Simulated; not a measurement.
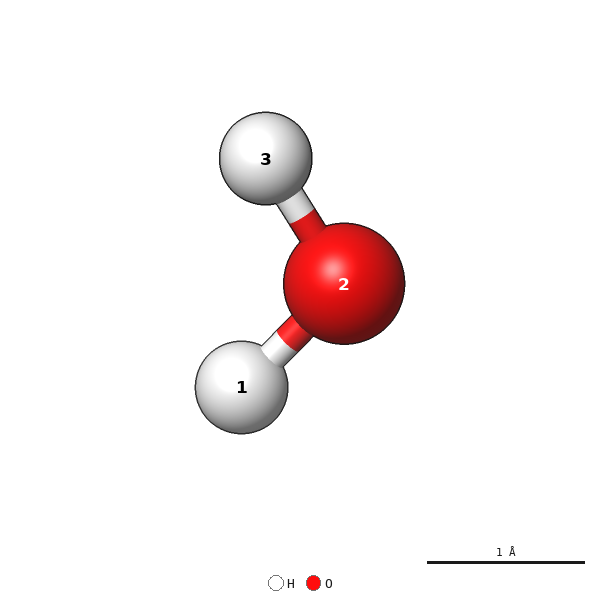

Atoms carry their numbers in the input. The geometry was computed by an optimisation with PBE0-D4/def2-TZVP.

How are the neighbours of atom 2 arranged?

Answer. O2 has 2 neighbours (H1 at 0.96, H3 at 0.96 Å); the arrangement is bent.

Time and hardware: the PBE0-D4/def2-TZVP relaxation behind this (3 atoms in its input) took 2.7 s on 4 threads of Intel Xeon at 2.5 GHz. The host was shared with other jobs. The program was a development build.
